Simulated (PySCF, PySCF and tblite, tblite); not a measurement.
# trans-2-hexenoic acid (C6H10O2): a path driven as rotation about a bond, and NMR exchange, part 2 of 2

PySCF and tblite. Atoms count from 0.

### Step 7. Shieldings, saddle of leg 1: PBE0/pcSseg-1

What the job is given:

```
{"job": {"kind": "nmr", "xc": "PBE0", "basis": "pcSseg-1", "pop": false}, "charge": 0, "multiplicity": 1}
C     -2.125532     0.762654     0.405415
C     -1.941990    -0.726718     0.143671
C     -0.677662    -1.002844    -0.679661
C      0.547762    -0.615688     0.065551
C      1.489522     0.219009    -0.374929
C      2.657360     0.553030     0.449288
O      2.871822     0.127520     1.550278
O      3.498707     1.479055    -0.134387
H     -1.278647     1.159074     0.960788
H     -3.030216     0.938718     0.982271
H     -2.205286     1.308228    -0.532335
H     -2.807901    -1.112726    -0.397876
H     -1.876057    -1.259432     1.094244
H     -0.627286    -2.075272    -0.891956
H     -0.728990    -0.467349    -1.629502
H      0.669585    -1.048831     1.051060
H      1.427617     0.697252    -1.342090
H      4.137194     1.064320    -0.719830
```

Log:

```text
coarse grid: 14888 points
cycle   1  E = -384.3510163111  dE =  1.135e+00  |g| = 9.790e-01  |ddm| = 3.685e+00
cycle   2  E = -383.9764826463  dE =  3.745e-01  |g| = 1.723e+00  |ddm| = 2.219e+00
cycle   3  E = -384.5201673268  dE = -5.437e-01  |g| = 2.993e-01  |ddm| = 1.650e+00
cycle   4  E = -384.5370588623  dE = -1.689e-02  |g| = 7.632e-02  |ddm| = 2.605e-01
cycle   5  E = -384.5379283060  dE = -8.694e-04  |g| = 2.371e-02  |ddm| = 6.425e-02
cycle   6  E = -384.5380517303  dE = -1.234e-04  |g| = 5.265e-03  |ddm| = 2.443e-02
cycle   7  E = -384.5380571094  dE = -5.379e-06  |g| = 1.425e-03  |ddm| = 4.625e-03
final grid: 143384 points
cycle   8  E = -384.6075338430  dE = -3.149e-05  |g| = 1.370e-02  |ddm| = 3.406e-02
cycle   9  E = -384.6074682949  dE =  6.555e-05  |g| = 2.313e-02  |ddm| = 2.810e-02
cycle  10  E = -384.6075698341  dE = -1.015e-04  |g| = 3.328e-03  |ddm| = 1.873e-02
cycle  11  E = -384.6075719651  dE = -2.131e-06  |g| = 3.801e-04  |ddm| = 2.543e-03
cycle  12  E = -384.6075719864  dE = -2.123e-08  |g| = 1.663e-04  |ddm| = 4.203e-04
cycle  13  E = -384.6075719918  dE = -5.447e-09  |g| = 3.857e-05  |ddm| = 1.441e-04
cycle  14  E = -384.6075719921  dE = -3.074e-10  |g| = 1.669e-05  |ddm| = 4.273e-05
converged SCF energy = -384.6075719921

GIAO shielding tensors (ppm)
atom      isotropic    diamagn.    paramagn.     s11        s22        s33       span
  0 C      171.063     248.394     -77.331    159.507    169.446    184.235     24.728
  1 C      161.708     248.605     -86.897    156.772    159.155    169.196     12.424
  2 C      147.364     248.891    -101.527    132.229    151.031    158.833     26.604
  3 C       19.029     259.163    -240.134   -103.384      5.015    155.456    258.840
  4 C       55.959     256.420    -200.461    -45.296     88.784    124.390    169.686
  5 C       12.748     247.962    -235.214    -94.462     64.894     67.812    162.274
  6 O     -163.993     404.082    -568.074   -477.554   -316.382    301.958    779.511
  7 O      176.010     390.646    -214.636     87.064    183.689    257.276    170.212
  8 H       30.682      31.893      -1.211     25.963     30.817     35.266      9.303
  9 H       30.564      28.551       2.012     26.038     27.679     37.973     11.935
 10 H       31.095      30.804       0.292     27.340     28.889     37.057      9.717
 11 H       30.016      29.780       0.236     25.411     28.165     36.472     11.061
 12 H       30.163      31.361      -1.198     26.133     28.431     35.924      9.792
 13 H       29.015      30.565      -1.550     24.758     27.391     34.896     10.138
 14 H       29.643      32.861      -3.218     26.068     29.277     33.584      7.515
 15 H       24.224      34.158      -9.935     20.295     23.876     28.501      8.206
 16 H       25.623      33.820      -8.197     22.397     23.904     30.567      8.170
 17 H       28.556      29.124      -0.567     23.274     24.237     38.158     14.884
```

Run time: 38 s. Hardware: 1 thread of Arm Neoverse N1, shared host; peak memory 0.85 GiB.

This run: HOMO -7.95 eV, LUMO -1.54 eV; dipole 3.78 D.

### Step 8. Shieldings, end: PBE0/pcSseg-1

What the job is given:

```
{"job": {"kind": "nmr", "xc": "PBE0", "basis": "pcSseg-1", "pop": false}, "charge": 0, "multiplicity": 1}
C     -2.077875     0.798997     0.326408
C     -1.925299    -0.698707     0.093371
C     -0.650883    -1.020691    -0.696302
C      0.568027    -0.644321     0.065840
C      1.542736     0.149651    -0.372133
C      2.707794     0.458039     0.481085
O      2.853107     0.044044     1.599436
O      3.639957     1.262905    -0.075659
H     -1.236871     1.182608     0.899763
H     -2.993281     1.007169     0.874880
H     -2.118691     1.331166    -0.621761
H     -2.788568    -1.072580    -0.460725
H     -1.893428    -1.215751     1.054159
H     -0.619108    -2.098212    -0.883905
H     -0.671337    -0.506647    -1.659619
H      0.658942    -1.050816     1.065544
H      1.509207     0.589419    -1.361642
H      3.408247     1.526542    -0.975409
```

Log:

```text
coarse grid: 14888 points
cycle   1  E = -384.3639032730  dE =  1.157e+00  |g| = 9.722e-01  |ddm| = 3.689e+00
cycle   2  E = -383.9600411338  dE =  4.039e-01  |g| = 1.756e+00  |ddm| = 2.438e+00
cycle   3  E = -384.5303598981  dE = -5.703e-01  |g| = 3.149e-01  |ddm| = 1.846e+00
cycle   4  E = -384.5487770997  dE = -1.842e-02  |g| = 8.351e-02  |ddm| = 2.792e-01
cycle   5  E = -384.5497867636  dE = -1.010e-03  |g| = 2.873e-02  |ddm| = 6.976e-02
cycle   6  E = -384.5499722012  dE = -1.854e-04  |g| = 5.309e-03  |ddm| = 2.861e-02
cycle   7  E = -384.5499775236  dE = -5.322e-06  |g| = 1.576e-03  |ddm| = 4.913e-03
final grid: 143384 points
cycle   8  E = -384.6193551361  dE = -3.381e-05  |g| = 1.309e-02  |ddm| = 3.482e-02
cycle   9  E = -384.6193026657  dE =  5.247e-05  |g| = 2.125e-02  |ddm| = 2.676e-02
cycle  10  E = -384.6193881645  dE = -8.550e-05  |g| = 3.040e-03  |ddm| = 1.772e-02
cycle  11  E = -384.6193899616  dE = -1.797e-06  |g| = 4.310e-04  |ddm| = 2.406e-03
cycle  12  E = -384.6193899897  dE = -2.808e-08  |g| = 1.704e-04  |ddm| = 4.488e-04
cycle  13  E = -384.6193899954  dE = -5.691e-09  |g| = 3.106e-05  |ddm| = 1.445e-04
cycle  14  E = -384.6193899956  dE = -2.108e-10  |g| = 9.513e-06  |ddm| = 3.463e-05
converged SCF energy = -384.6193899956

GIAO shielding tensors (ppm)
atom      isotropic    diamagn.    paramagn.     s11        s22        s33       span
  0 C      171.111     248.804     -77.693    159.477    169.617    184.240     24.763
  1 C      161.892     248.785     -86.893    157.005    159.345    169.327     12.322
  2 C      147.653     249.205    -101.552    132.834    151.063    159.062     26.228
  3 C       20.661     258.887    -238.226   -100.621      6.581    156.023    256.644
  4 C       59.500     259.974    -200.473    -40.273     95.411    123.362    163.635
  5 C       19.845     250.630    -230.786    -78.721     63.136     75.119    153.840
  6 O      -79.169     404.228    -483.397   -367.850   -194.621    324.964    692.814
  7 O      128.467     388.388    -259.921    -22.476    170.780    237.096    259.572
  8 H       30.740      32.329      -1.589     26.021     30.869     35.331      9.310
  9 H       30.572      28.826       1.745     26.053     27.682     37.981     11.928
 10 H       31.178      31.218      -0.039     27.427     28.974     37.134      9.708
 11 H       30.042      29.946       0.095     25.418     28.185     36.523     11.105
 12 H       30.171      31.502      -1.331     26.136     28.410     35.967      9.831
 13 H       29.017      30.612      -1.596     24.727     27.381     34.942     10.215
 14 H       29.734      33.208      -3.474     26.093     29.418     33.691      7.597
 15 H       24.306      34.250      -9.944     20.395     23.795     28.727      8.332
 16 H       26.176      36.035      -9.859     23.150     24.540     30.838      7.688
 17 H       25.851      32.309      -6.458     21.261     25.146     31.146      9.886
```

Run time: 38 s. Hardware: 1 thread of Arm Neoverse N1, shared host; peak memory 0.84 GiB.

Key values: HOMO -7.93 eV, LUMO -1.32 eV; dipole 4.87 D.

### Step 9. The path in numbers

What the job is given:

```
{"job": {"smiles": "CCC/C=C/C(=O)O", "charge": 0, "mult": 1, "motion": "rotation", "what": "ester", "atoms": [5, 7], "drives": [{"terms": [["t", [4, 5, 7, 17], 0.5], ["t", [6, 5, 7, 17], 0.5]], "by": 180, "n": 12}], "study": "path", "level": {"kind": "nmr", "xc": "PBE0", "basis": "pcSseg-1"}, "fields": [200, 250, 700], "first": 3, "seed": 84, "kind": "path"}, "charge": 0, "multiplicity": 1}
C     -2.096469     0.787228     0.377573
C     -1.957255    -0.712502     0.149922
C     -0.733566    -1.040838    -0.714209
C      0.529964    -0.656322    -0.032218
C      1.456232     0.158927    -0.531547
C      2.670986     0.484913     0.223349
O      2.953598     0.079100     1.324216
O      3.476058     1.320302    -0.458448
H     -1.218280     1.177469     0.886920
H     -2.972328     1.000546     0.985696
H     -2.201878     1.309032    -0.571134
H     -2.852947    -1.091818    -0.346072
H     -1.865981    -1.220618     1.111863
H     -0.713378    -2.119670    -0.895245
H     -0.812258    -0.532731    -1.676995
H      0.692097    -1.073038     0.954445
H      1.368906     0.618690    -1.504150
H      4.267742     1.517649     0.065232
```

Log:

```text
stationary points (kcal/mol above the start)
  n  kind          group   xTB      DFT    lowest mode
  0  minimum      C1       0.00     0.00      35.0
  1  saddle       C1      13.01    13.39    -575.7
  2  minimum      C1       6.28     5.94      34.2

GFN2-xTB energies: T/K, barrier G, reaction G (kcal/mol), k forward, k back (1/s)
 150.00    11.91     6.02   1.39e-05   8.26e+03
 200.00    11.91     6.02      0.402   1.51e+06
 250.00    11.92     6.01        199   3.57e+07
 298.15    11.93     6.00   1.12e+04    2.8e+08
 350.00    11.95     5.99   2.51e+05   1.38e+09
 400.00    11.98     5.97   2.38e+06   4.36e+09
 500.00    12.05     5.94   5.62e+07   2.22e+10

PBE0/pcSseg-1 + D3(BJ) energies: T/K, barrier G, reaction G (kcal/mol), k forward, k back (1/s)
 150.00    12.29     5.68   3.87e-06        735
 200.00    12.29     5.68      0.154   2.47e+05
 250.00    12.30     5.67       92.2   8.36e+06
 298.15    12.31     5.66   5.87e+03   8.27e+07
 350.00    12.33     5.65   1.45e+05   4.88e+08
 400.00    12.36     5.63   1.47e+06   1.76e+09
 500.00    12.43     5.60   3.83e+07   1.07e+10
```

Barriers by level (kcal/mol; entropies in cal/(mol K)). Zero-point and thermal terms come from xTB in every row. ΔG‡ leaves symmetry out; the rate counts one path; effective ΔG‡, where given, is the barrier that would give that rate by Eyring's equation alone:

| level | ΔE‡ | with zero-point | ΔH‡ | ΔS‡ | ΔG‡ (298 K) | ΔE of reaction | k at 298 K (1/s) | effective ΔG‡ |
| --- | --- | --- | --- | --- | --- | --- | --- | --- |
| GFN2-xTB | 13.01 | 11.92 | 11.84 | -0.3 | 11.93 | 6.28 | 1.1e+04 | 11.93 |
| PBE0/pcSseg-1 + D3(BJ) | 13.39 | 12.30 | 12.22 | -0.3 | 12.31 | 5.94 | 5.9e+03 | 12.31 |

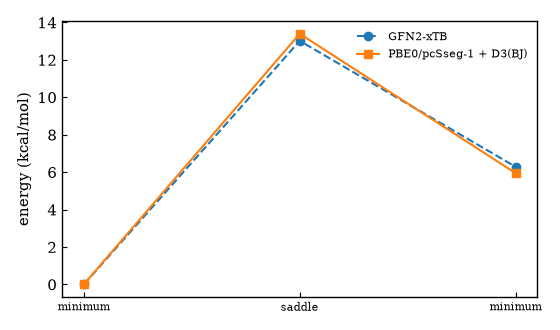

The xTB stationary points, at both levels.

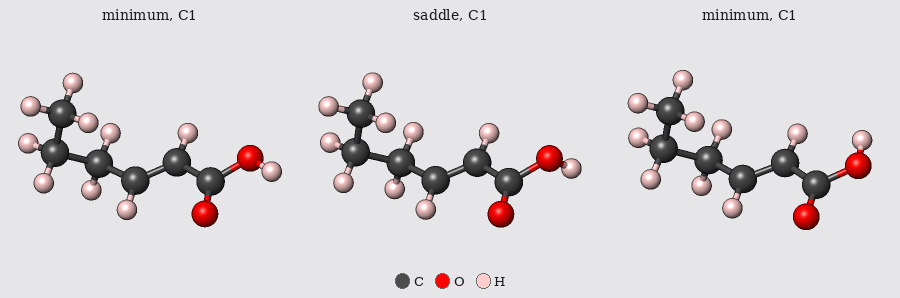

The stationary points in order.

Sites that the driver pairs across this motion, and where their lines would merge (no couplings; faster rotations or exchange between molecules can average them sooner):

| nucleus | sites: shielding (ppm) | proton frequency (MHz) | spread (Hz) | coalescence (K) | lines at 298 K |
| --- | --- | --- | --- | --- | --- |
| 17O | O6: -67.7; O6 (end): -79.2 | 700 | 1084 | not given | – |
| 13C | C5: 16.3; C5 (end): 19.8 | 700 | 627 | not given | – |
| 1H | H16: 25.64; H16 (end): 26.18 | 700 | 373 | not given | – |
| 13C | C3: 22.3; C3 (end): 20.7 | 700 | 294 | not given | – |
| 17O | O7: 125.9; O7 (end): 128.5 | 700 | 246 | not given | – |
| 1H | H14: 29.62; H14 (end): 29.73 | 700 | 76 | not given | – |
| 1H | H17: 25.79; H17 (end): 25.85 | 700 | 46 | not given | – |

A dash: the driver gave no coalescence for this row (it judged the minor form too scarce).

Rows that set an atom against itself at the end compare its shielding in the two forms.

Lines of quadrupolar nuclei are broad, so their coalescence could hardly be seen.

### Step 10. Results

This closing draws on all 2 parts.

```
                        quantity                               value
barrier (PBE0/pcSseg-1 + D3(BJ))  ΔE‡ 13.4, ΔG‡(298 K) 12.3 kcal/mol
              barrier (GFN2-xTB)                   ΔE‡ 13.0 kcal/mol
                   rate at 298 K                         5.9e+03 s⁻¹
                 end of the path         5.9 kcal/mol from the start
```

**Reading.** The barrier is 13.4 kcal/mol at the DFT level (xTB: 13.0); with thermal terms and the count of paths the DFT value gives a rate of 5.9e+03 s⁻¹ at 298 K. An error of 1.4 kcal/mol changes that rate tenfold.
